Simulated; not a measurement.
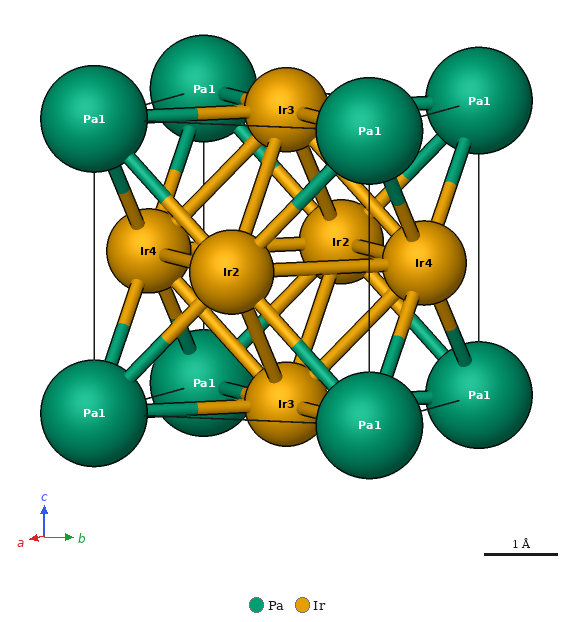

**Figure 1.** The structure (ball-and-stick view of the cell of the calculation, seen slightly off an axis; atoms are numbered from 1 in the order of the input). Near neighbours in the crystal (not all of them lie inside the picture): Pa has 12 Ir at 2.87 Å; Ir has 8 Ir at 2.87 Å and 4 Pa at 2.87 Å.

Single-point calculation, with input and output: PaIr3 (part 1 of 2)

The run: single-point calculation of PaIr3 (Pm-3m, 4 atoms in the cell). Method and program: DFT, r2SCAN, dispersion d3bj, plane waves, PAW, spin-polarised.

The structure was built on a prototype by a generator; it need not be a known phase. Figures and captions count atoms from 1; the log counts them from 0 in places.

**Input file**
```yaml
crystal:
  lattice:
    - [4.063127766, 0.0, 0.0]
    - [0.0, 4.063127766, 0.0]
    - [0.0, 0.0, 4.063127766]
  atoms:
    - { symbol: Pa, position: [0.0, 0.0, 0.0], spin: 2.0 }
    - { symbol: Ir, position: [0.0, 0.5, 0.5] }
    - { symbol: Ir, position: [0.5, 0.5, 0.0] }
    - { symbol: Ir, position: [0.5, 0.0, 0.5] }
basis:
  ecutwfc: 500
  ecutrho_ratio: 4
kpoints:
  mp_grid: { grid: [6, 6, 6], shift: [0.5, 0.5, 0.5] }
hamiltonian:
  xc: r2scan
  dispersion: d3bj
scf:
  occupations: { method: gaussian, width: 0.05 }
output:
  forces: true
  stress: true
  write_density: true
  write_potential: true
  elf: true
  volumetric_format: npy
magnetization:
  spin_polarized: true
```

Launch command:
```bash
dft run input.yaml --threads 4 --pin off --max-ram 8192MiB --backend cpu --events-out ev --progress --plain --runs-dir out
```

**Log**
```
Warning: the engine holds no damping parameters fitted to this dispersion correction and functional, so the run takes those fitted to r2scan beside the three-body term, which d3bj leaves out (hamiltonian.dispersion, under Limitations)
band count auto-derived: 42 (N_el = 64.0; filled up to band 32; 40 by the electrons, moments and atoms)
Engine: dft, aarch64-unknown-linux-gnu
Pseudopotentials: kind: paw
Pseudopotential: Pa, paw, valence charge 13, recommended cutoff 500 eV (meta_gga), Pa.paw
Pseudopotential: Ir, paw, valence charge 17, recommended cutoff 500 eV (meta_gga), Ir.paw
Functional definition: r2SCAN
  parameter k0 = 0.174
  parameter k1 = 0.065
  parameter a1 = 4.9479
  exchange = r2scan_x(k0 = k0, k1 = k1, a1 = a1)
  correlation = r2scan_c
Crystal: 4 atoms, lattice volume = 67.078 Å³
Basis set: ecut = 500 eV, 1743 PW (Γ), exchange–correlation on 120×120×120 points (64 copies of the dense FFT grid, shifted against one another)
Bands: 42, of which v1, the nominal top of the filled ones, is band 32 counted from 1 (31 counted from 0)
Symmetry: 48 space group operations
Space group: Pm-3m (ITA 221), of the structure as read, at distance tolerance 4.1e-5 Å
Magnetic group: BNS 221.92 (UNI 1594), of the structure as read, at distance tolerance 4.1e-5 Å
k-points: 10 of 216
Non-local potential: Pa, projectors of the file, l = 0: 3, l = 1: 2, l = 2: 2, l = 3: 3
Non-local potential: Ir, projectors of the file, l = 0: 3, l = 1: 2, l = 2: 2, l = 3: 1
PAW form: soft (Blöchl's): semilocal exchange-correlation on the pseudo side does not see the compensation charge
PAW frozen core: Pa, regenerated for the run's functional (the file was generated under x = pbe(κ = 0.804, μ = 0.2195149727645171), c = pbe(β = 0.06672455060314922))
PAW frozen core: Ir, regenerated for the run's functional (the file was generated under x = pbe(κ = 0.804, μ = 0.2195149727645171), c = pbe(β = 0.06672455060314922))
PAW one-centre angular grid: Pa, 2702 points (default); XC on 160 Gauss nodes
PAW one-centre angular grid: Ir, 590 points (default); XC on 160 Gauss nodes
Initial density: superposition of atomic densities (chi_scale 0.1, normalization cell, long waves kept (reshape's long-wave potential 0.00 eV rms))
Starting moments: Σ|m| = 2 μB on 1 of 4 sites
Initial wavefunctions: pseudopotential atomic-orbital guess
Functional: x = r2scan, c = r2scan; τ floored in thin density (d = 2e-4 eV/Å³)
SCF iter   1: F=—  HF=-49509.305840 eV  |F-HF|=—  |Δ(HF+E_count)|=         —  Δρ=5.70e-2 (↑5.70e-2 ↓4.54e-2)  dr2=3.97e0  dr2_τ=8.02e-2  dr2_m=7.84e-1  M=0.079 μB ∫|m|=0.526 μB  β_m=0.31  ethr=3.10e-3  ⟨swp⟩=6.0  Hψ=2869  notcnv=0
Mixer restart at iter 1: flushing history
preconditioner: auto → Resta (q_TF=auto, 2.707 Å⁻¹)  ε∞=12.3  [insulator: Δε(μ)=0.107 eV  Ē_g=8.317 eV  σ=0.050 eV  W_gap=0.66  n_scr=26 (ndim 8)  ℏωp=27.9 eV  f_vac=0.000  D(μ)=1.32/eV (n_scr^D=6)  ε∞_Penn≈12.3]
spin=Collinear: Resta preconditioning applied to the charge; magnetization (m = ρ↑ − ρ↓) channel mixes plain (no charge-response kernel on spin).
SCF iter   2: F=—  HF=-49508.702589 eV  |F-HF|=—  |Δ(HF+E_count)|=   6.03e-1  Δρ=3.91e-2 (↑3.91e-2 ↓2.86e-2)  dr2=1.21e0  dr2_τ=1.96e-2  dr2_m=3.99e-1  M=0.112 μB ∫|m|=0.441 μB  β_m=0.36  ethr=3.10e-3  ⟨swp⟩=2.3  Hψ=1329  notcnv=0  defer=47  κ⁻¹=1.0e0(r=1)
preconditioner: auto → Kerker (q_TF=auto, 2.707 Å⁻¹)  [metal: Δε(μ)=0.033 eV  Ē_g=8.136 eV  σ=0.050 eV  W_gap=0.35  n_scr=26 (ndim 8)  ℏωp=27.9 eV  f_vac=0.000  D(μ)=3.44/eV (n_scr^D=26)]
spin=Collinear: Kerker preconditioning applied to the charge; magnetization (m = ρ↑ − ρ↓) channel mixes plain (no charge-response kernel on spin).
SCF iter   3: F=—  HF=-49508.578212 eV  |F-HF|=—  |Δ(HF+E_count)|=   1.24e-1  Δρ=1.81e-2 (↑1.81e-2 ↓1.10e-2)  dr2=2.16e-1  dr2_τ=3.09e-3  dr2_m=7.37e-2  M=0.066 μB ∫|m|=0.331 μB  β_m=0.35  ethr=1.89e-3  ⟨swp⟩=2.5  Hψ=1306  notcnv=0  defer=47  κ⁻¹=7.8e-2(r=2)
SCF iter   4: F=—  HF=-49508.564303 eV  |F-HF|=—  |Δ(HF+E_count)|=   1.39e-2  Δρ=7.14e-3 (↑7.14e-3 ↓4.57e-3)  dr2=7.64e-2  dr2_τ=9.75e-4  dr2_m=6.55e-3  M=-0.102 μB ∫|m|=0.255 μB  β_m=0.30  ethr=3.37e-4  ⟨swp⟩=2.4  Hψ=1418  notcnv=0  defer=45  κ⁻¹=8.4e-3(r=3)
SCF iter   5: F=—  HF=-49508.557183 eV  |F-HF|=—  |Δ(HF+E_count)|=   7.12e-3  Δρ=1.80e-3 (↑1.78e-3 ↓1.80e-3)  dr2=1.08e-2  dr2_τ=6.07e-4  dr2_m=2.15e-4  M=-0.120 μB ∫|m|=0.217 μB  β_m=1.00  ethr=1.19e-4  ⟨swp⟩=2.5  Hψ=1433  notcnv=0  defer=44  κ⁻¹=3.1e-3(r=4)
SCF iter   6: F=—  HF=-49508.559901 eV  |F-HF|=—  |Δ(HF+E_count)|=   2.72e-3  Δρ=1.19e-3 (↑1.12e-3 ↓1.19e-3)  dr2=3.70e-3  dr2_τ=3.21e-5  dr2_m=6.78e-5  M=-0.170 μB ∫|m|=0.224 μB  β_m=1.00  ethr=1.69e-5  ⟨swp⟩=1.6  Hψ=1069  notcnv=0  defer=44  κ⁻¹=4.8e-4(r=5)
SCF iter   7: F=—  HF=-49508.562902 eV  |F-HF|=—  |Δ(HF+E_count)|=   3.00e-3  Δρ=9.39e-4 (↑8.91e-4 ↓9.39e-4)  dr2=2.34e-3  dr2_τ=1.43e-5  dr2_m=1.61e-5  M=-0.190 μB ∫|m|=0.239 μB  β_m=1.00  ethr=5.79e-6  ⟨swp⟩=2.4  Hψ=1172  notcnv=0  defer=44  κ⁻¹=6.4e-5(r=6)
SCF iter   8: F=—  HF=-49508.566473 eV  |F-HF|=—  |Δ(HF+E_count)|=   3.57e-3  Δρ=5.66e-4 (↑5.66e-4 ↓5.63e-4)  dr2=1.41e-3  dr2_τ=6.02e-6  dr2_m=2.29e-6  M=-0.200 μB ∫|m|=0.261 μB  β_m=1.00  ethr=3.66e-6  ⟨swp⟩=2.0  Hψ=1392  notcnv=0  defer=44  κ⁻¹=2.5e-5(r=7)
SCF iter   9: F=—  HF=-49508.567817 eV  |F-HF|=—  |Δ(HF+E_count)|=   1.34e-3  Δρ=4.60e-4 (↑4.60e-4 ↓4.52e-4)  dr2=6.13e-4  dr2_τ=6.66e-6  dr2_m=1.83e-5  M=-0.205 μB ∫|m|=0.273 μB  β_m=1.00  ethr=2.20e-6  ⟨swp⟩=2.0  Hψ=1395  notcnv=0  defer=44  κ⁻¹=8.6e-6(r=8)
SCF iter  10: F=—  HF=-49508.567615 eV  |F-HF|=—  |Δ(HF+E_count)|=   2.02e-4  Δρ=2.19e-4 (↑2.19e-4 ↓1.87e-4)  dr2=6.40e-5  dr2_τ=1.84e-6  dr2_m=1.41e-5  M=-0.203 μB ∫|m|=0.259 μB  β_m=1.00  ethr=9.58e-7  ⟨swp⟩=2.0  Hψ=1244  notcnv=0  defer=44  κ⁻¹=5.2e-6(r=8)
SCF iter  11: F=—  HF=-49508.567658 eV  |F-HF|=—  |Δ(HF+E_count)|=   4.34e-5  Δρ=1.23e-4 (↑9.24e-5 ↓1.23e-4)  dr2=1.64e-5  dr2_τ=3.19e-7  dr2_m=1.25e-6  M=-0.201 μB ∫|m|=0.259 μB  β_m=1.00  ethr=1.00e-7  ⟨swp⟩=2.0  Hψ=1235  notcnv=0  defer=44  κ⁻¹=1.0e-5(r=8)
SCF iter  12: F=—  HF=-49508.567798 eV  |F-HF|=—  |Δ(HF+E_count)|=   1.40e-4  Δρ=6.22e-5 (↑5.74e-5 ↓6.22e-5)  dr2=5.14e-6  dr2_τ=8.18e-8  dr2_m=1.41e-7  M=-0.202 μB ∫|m|=0.263 μB  β_m=1.00  ethr=2.56e-8  ⟨swp⟩=2.0  Hψ=1239  notcnv=0  defer=44  κ⁻¹=8.6e-6(r=8)
SCF iter  13: F=—  HF=-49508.567859 eV  |F-HF|=—  |Δ(HF+E_count)|=   6.12e-5  Δρ=4.37e-5 (↑4.37e-5 ↓3.76e-5)  dr2=2.96e-6  dr2_τ=3.62e-8  dr2_m=3.03e-8  M=-0.203 μB ∫|m|=0.264 μB  β_m=1.00  ethr=8.03e-9  ⟨swp⟩=2.0  Hψ=1239  notcnv=0  defer=44  κ⁻¹=4.9e-5(r=8)
SCF iter  14: F=—  HF=-49508.567887 eV  |F-HF|=—  |Δ(HF+E_count)|=   2.75e-5  Δρ=2.76e-5 (↑2.76e-5 ↓2.27e-5)  dr2=1.14e-6  dr2_τ=1.71e-8  dr2_m=3.12e-8  M=-0.203 μB ∫|m|=0.264 μB  β_m=1.00  ethr=4.62e-9  ⟨swp⟩=2.0  Hψ=1239  notcnv=0  defer=44  κ⁻¹=5.0e-5(r=8)
SCF iter  15: F=—  HF=-49508.567892 eV  |F-HF|=—  |Δ(HF+E_count)|=   5.34e-6  Δρ=1.12e-5 (↑1.12e-5 ↓1.02e-5)  dr2=1.03e-7  dr2_τ=4.61e-9  dr2_m=1.31e-8  M=-0.202 μB ∫|m|=0.263 μB  β_m=1.00  ethr=1.78e-9  ⟨swp⟩=2.0  Hψ=1239  notcnv=0  defer=44  κ⁻¹=1.1e-5(r=8)
SCF iter  16: F=—  HF=-49508.567892 eV  |F-HF|=—  |Δ(HF+E_count)|=   3.11e-7  Δρ=5.97e-6 (↑5.97e-6 ↓5.56e-6)  dr2=3.13e-8  dr2_τ=1.55e-9  dr2_m=5.34e-9  M=-0.202 μB ∫|m|=0.263 μB  β_m=1.00  ethr=1.60e-10  ⟨swp⟩=2.0  Hψ=1235  notcnv=0  defer=44  κ⁻¹=1.3e-5(r=8)
iter 17 did not close the SCF: its close was put off for a magnetic moment that had not settled (scf_convergence_deferred on its scf_iter line)
SCF iter  17: F=-49508.567893 eV  HF=-49508.567893 eV  |F-HF|=4.40e-9  |Δ(HF+E_count)|=   1.64e-7  Δρ=2.26e-6 (↑2.26e-6 ↓1.98e-6)  dr2=4.47e-9  dr2_τ=1.70e-10  dr2_m=3.60e-10  M=-0.203 μB ∫|m|=0.264 μB  β_m=1.00  ethr=4.90e-11  ⟨swp⟩=11.7  Hψ=5444  notcnv=0  κ⁻¹=9.4e-6(r=8)
SCF iter  18: F=-49508.567893 eV  HF=-49508.567893 eV  |F-HF|=1.30e-9  |Δ(HF+E_count)|=   4.27e-9  Δρ=1.41e-6 (↑1.41e-6 ↓1.40e-6)  dr2=2.65e-9  dr2_τ=6.23e-11  dr2_m=1.42e-11  M=-0.203 μB ∫|m|=0.264 μB  ethr=6.99e-12  ⟨swp⟩=5.0  Hψ=4274  notcnv=0
SCF 1 converged in 18 iterations: F = -49508.567893 eV  dr2 = 2.65e-9
  greatest PAW one-centre occupation: 1.001 electrons in one spin orbital (limit 2), on the Ir atom at site 1 (counted from 0), in its partial waves of l = 1
```

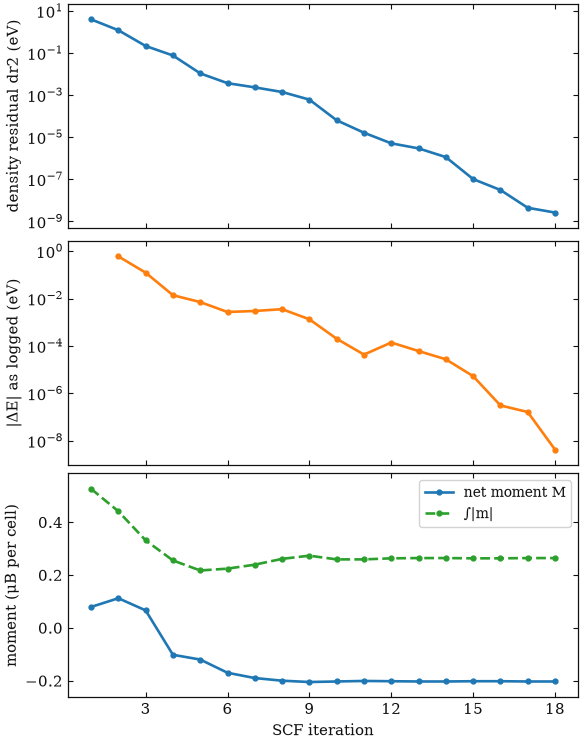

**Figure 2.** Convergence of the self-consistent field: density residual dr2, size of the energy change and magnetic moment against the SCF iteration. The residual falls at every step. The net moment goes from 0.1 to −0.2 μB per cell.

Timing: the run behind this (4 atoms in its input) needed 5.6 s of wall time on 4 threads of Arm Neoverse V2, with a peak memory of 0.57 GiB. The host was shared, and the program was a development build.
